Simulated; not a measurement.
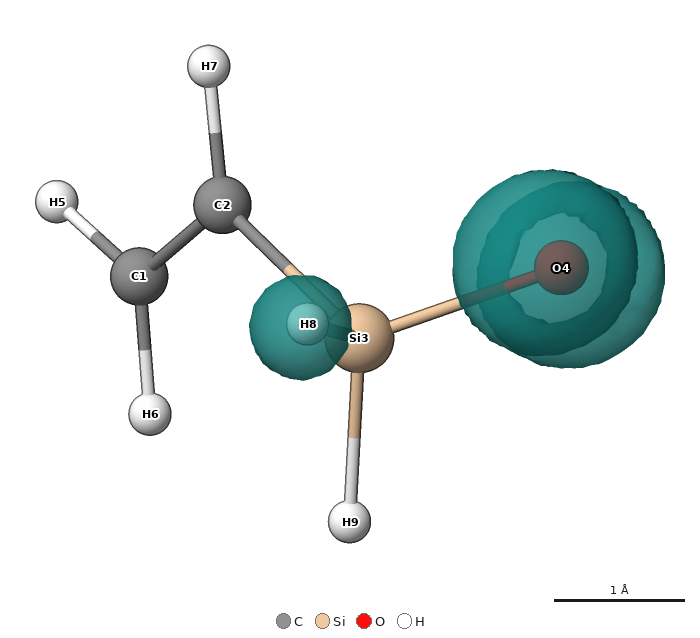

Figure 1: C$_{2}$H$_{5}$OSi (SMILES C=C[SiH2][O]) (doublet). Isosurface of the spin density (α minus β) at +0.06 e/Å³ (teal), seen at an oblique angle.

Geometry: PBE0-D4/def2-TZVP.

Theory: UKS PBE0-D4/def2-TZVPP.

| atom | x (Å) | y (Å) | z (Å) |
| --- | --- | --- | --- |
| C | 0.0668 | 1.4329 | -0.5885 |
| C | 0.2486 | 0.1199 | -0.7056 |
| Si | -0.1218 | -1.0183 | 0.7056 |
| O | -1.1777 | -2.2385 | 0.3335 |
| H | 0.2871 | 2.1254 | -1.3963 |
| H | -0.3123 | 1.8755 | 0.3292 |
| H | 0.6227 | -0.2807 | -1.6455 |
| H | 1.0494 | -1.8677 | 1.0912 |
| H | -0.5742 | -0.1946 | 1.8595 |

> Where is the unpaired spin?

The unpaired spin (1 electron) lies mostly on O4 (about 0.8) and H8 (about 0.1), in electrons by Hirshfeld's partition.

Time and hardware: the PBE0-D4/def2-TZVPP single point behind this (9 atoms in its input) needed 8.5 s of wall time on 4 threads of Arm Neoverse V1. The host was shared, so the time is rough. The program was a development build.
